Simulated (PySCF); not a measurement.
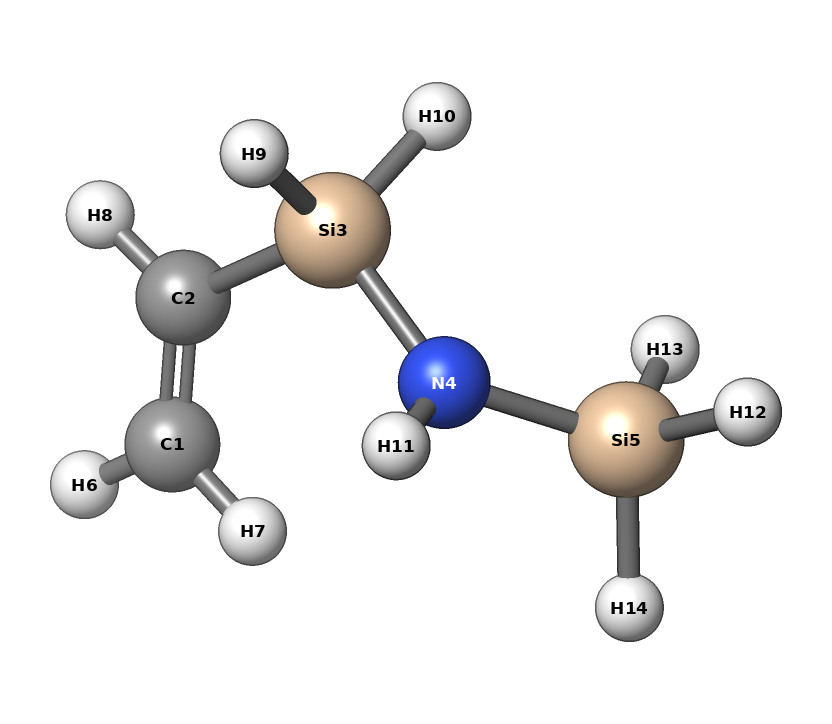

The computed structure is the end point of a PBE0-D3(BJ)/def2-SVP optimisation. No frequency run is at hand to confirm it as a minimum. Level of theory: delta-SCF UKS HF, pcX-2 on the ionised atom, pcseg-1 elsewhere, spin-free X2C (PySCF 2.14.0).

Give the core-electron binding energies (to vacuum; p and d levels without spin–orbit splitting) of C1 1s, C2 1s, Si3 1s, Si3 2p, N4 1s, Si5 1s, Si5 2p.

```tsv
atom	level	binding energy (eV)
C1	1s	290.2
C2	1s	289.6
Si3	1s	1847.6
Si3	2p	106.5
N4	1s	403.7
Si5	1s	1847.9
Si5	2p	106.8
```

The PySCF run behind this (14 atoms in its input) took 58 s (wall time) on one thread of Arm Neoverse N1, with a peak memory of 0.55 GiB. The host was shared with other jobs.
